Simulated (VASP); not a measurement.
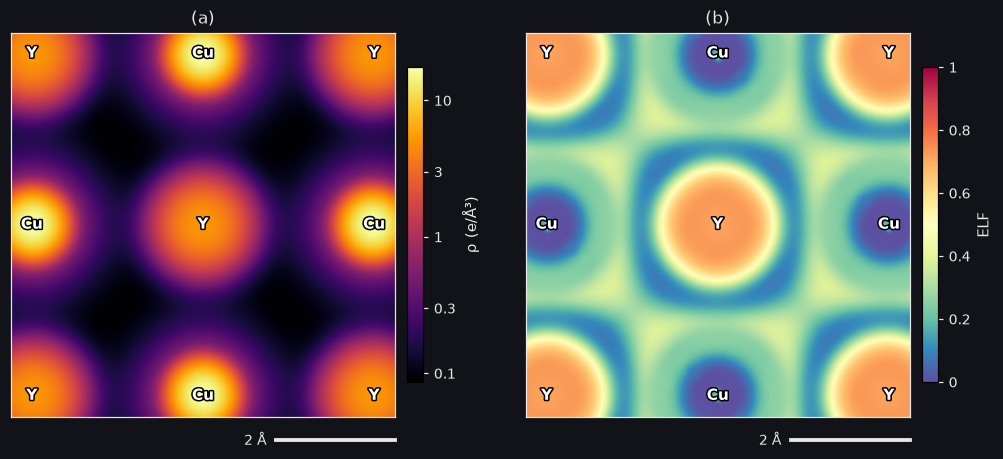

Figure 1: YCu. (a) valence electron density; (b) ELF on the (110) plane of the conventional cell.

Space group Immm; a generated structure, not necessarily the stable one; changed on purpose from its base cell (strain = 0.02).

Method: VASP, VASP Kohn-Sham DFT of a periodic cell, PBE, VASP PAW PBE potentials, recommended.

In a PAW calculation such maps are meaningful between the atoms, not at the nuclei.

Interpret the plot.

The section cuts through Y and Cu sites.
Y–Cu (2.88 Å): the density is about 0.18 e/Å³ at the midpoint; the ELF is about 0.20 at the midpoint; no localised pair shows between them.
Between the atoms the lowest density in this plane is 0.09 e/Å³.
The features right at Y lie inside the PAW spheres, where the map follows smoothed inner orbitals and isn't to be read closely.

Run time: the PBE single point behind this (2 atoms in its input) took 2.4 min on one MPI rank of Intel Xeon Platinum 8488C (Sapphire Rapids). The command was `mpirun -np 1 vasp_std > vasp.out`. The host was shared with other jobs.
